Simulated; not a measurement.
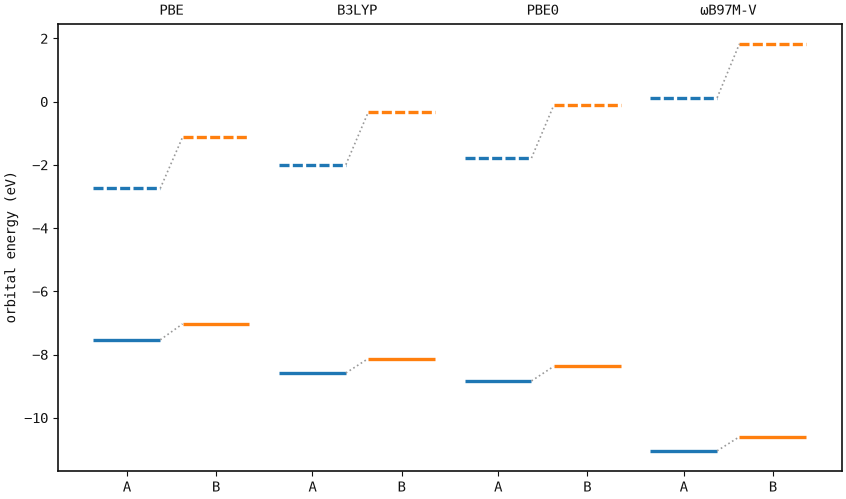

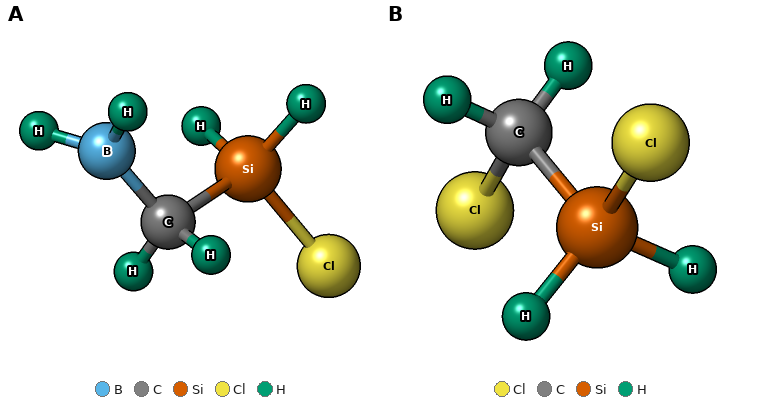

One change: A, CH₆BClSi (SMILES BC[SiH2]Cl), becomes B, CH₄Cl₂Si (SMILES ClC[SiH2]Cl). BH₂ on C is replaced by Cl. HOMO (solid) and LUMO (dashed) computed in def2-TZVPP at PBE0-D4/def2-TZVP geometries, both minima by their frequencies, gas phase. Empty levels above zero depend strongly on the basis.

### What does the change do to HOMO and LUMO?

PBE: the HOMO rises by 0.50 eV, the LUMO rises by 1.62 eV, and the separation goes from 4.79 to 5.90 eV. B3LYP: the HOMO rises by 0.45 eV, the LUMO rises by 1.65 eV, and the separation goes from 6.59 to 7.79 eV. PBE0: the HOMO rises by 0.46 eV, the LUMO rises by 1.67 eV, and the separation goes from 7.05 to 8.26 eV. ωB97M-V: the HOMO rises by 0.45 eV, the LUMO rises by 1.70 eV, and the separation goes from 11.17 to 12.43 eV.

### Do the functionals agree on the effect?

They agree on the direction for both levels; the HOMO shift lies between 0.45 and 0.50 eV and the LUMO shift between 1.62 and 1.70 eV, while the separations themselves differ by up to 6.5 eV between functionals.

Caveats: one conformer of each flexible molecule.
